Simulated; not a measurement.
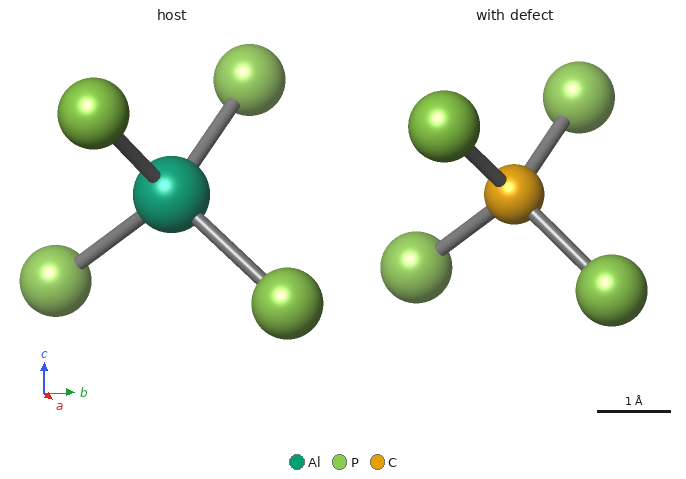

Left: perfect AlP. Right: the same region with one point defect, after relaxing the atoms in a supercell of 64 sites. A ball-and-stick model of the atoms within 3.3 Å of one point, seen slightly off an axis.

These are results of DFT, PBEsol, PAW, plane waves, not measurements. (plane-wave cutoff 420 eV; k-point mesh 1 × 1 × 1; mesh shifted by (0.25, 0.25, 0.25); no spin polarisation) Fermi-Dirac smearing of 0.01 eV. A uniform background neutralises the charged cell. The axes drawn are those of the host's conventional cell.

> Which defect is it?

An aluminium atom is replaced by carbon.

The charge state of the cell is −1.

> What does the relaxation do around it?

In the host the Al atom has 4 P at 2.37 Å; the C atom ends with 4 P at 2.00 to 2.03 Å. Of the host's atoms, a phosphorus atom moves furthest from its site, by 0.36 Å.

Limits of the set-up: the cell is charged, on a uniform background, and energies carry no finite-size correction.

The PBEsol relaxation behind this (64 atoms in its input) took 3.6 s (wall time) on one NVIDIA GB200 GPU, with 8 threads of Arm Neoverse V2. The machine was shared, so the time is rough. The program was a development build.
